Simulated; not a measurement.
# The band structure of 1T-SbTeI, 4 layers

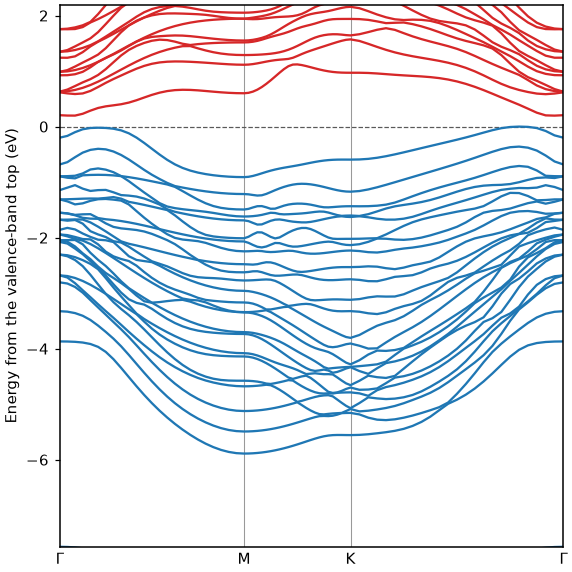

1T-SbTeI, 4 layers; a = 4.204 Å in the plane. These bands were taken from an LDA calculation by the program (a plane-wave cutoff of 420 eV and 12 × 12 × 1 k-points). Zero is the top of the valence band.

On the lines shown, the highest filled state is between Γ and K (about 21 % of the way from Γ), the lowest empty one between Γ and K (about 4 % of the way from Γ). That makes an indirect gap of 0.20 eV. Vertical transitions start at 0.28 eV, between Γ and K (about 12 % of the way from Γ). Another minimum, between Γ and M (about 8 % of the way from Γ), lies only 1 meV higher. The uppermost set of filled bands, 24 in number, spans 5.9 eV on these lines. Spin–orbit coupling is left out.

```
point  highest filled (eV)  lowest empty (eV)  difference (eV)
    Γ                −0.20               0.21             0.40
    M                −0.91               0.60             1.51
    K                −0.59               0.97             1.56
```

Measured cost: 4.5 min on 4 threads of Arm Neoverse V2, shared host (SCF, bands and DOS, LDA, SbTeI, 12 atoms, k-mesh 12×12×1, cutoff 420 eV).
